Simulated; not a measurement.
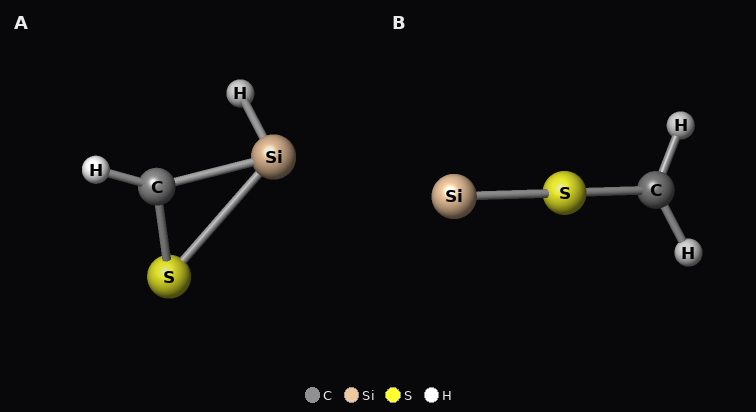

2 stationary structures of one formula. Geometries: PBE0-D4/def2-TZVP. Electronic energies: RHF-CCSD(T) (frozen core)/def2-TZVPP, without zero-point energy. No frequency run is at hand to confirm each as a minimum.

> Which is lowest in energy, and by how much?

A is lowest (C1); B lies 0.909 eV above it.

Give E(B) − E(A) in eV at these levels too: PBE-D4/def2-TZVPP; RHF-CCSD(T) (frozen core)/def2-TZVPP; B3LYP-D4/def2-TZVPP; PBE0-D4/def2-TZVP; r2SCAN-D4/def2-TZVPP; ωB97M-V/def2-TZVPP; PBE0-D4/def2-TZVPP.

| level | E(B) − E(A) (eV) |
| --- | --- |
| PBE-D4/def2-TZVPP | +0.729 |
| RHF-CCSD(T) (frozen core)/def2-TZVPP | +0.909 |
| B3LYP-D4/def2-TZVPP | +0.861 |
| PBE0-D4/def2-TZVP | +0.873 |
| r2SCAN-D4/def2-TZVPP | +0.791 |
| ωB97M-V/def2-TZVPP | +1.073 |
| PBE0-D4/def2-TZVPP | +0.866 |

Cost: 14 timed runs behind this (inputs of 5 atoms) took 1.6 to 31 s of wall time each (median 3.7 s), on 2 threads of Arm Neoverse N1 or Arm Neoverse V1. The hosts were shared, and the program was a development build.
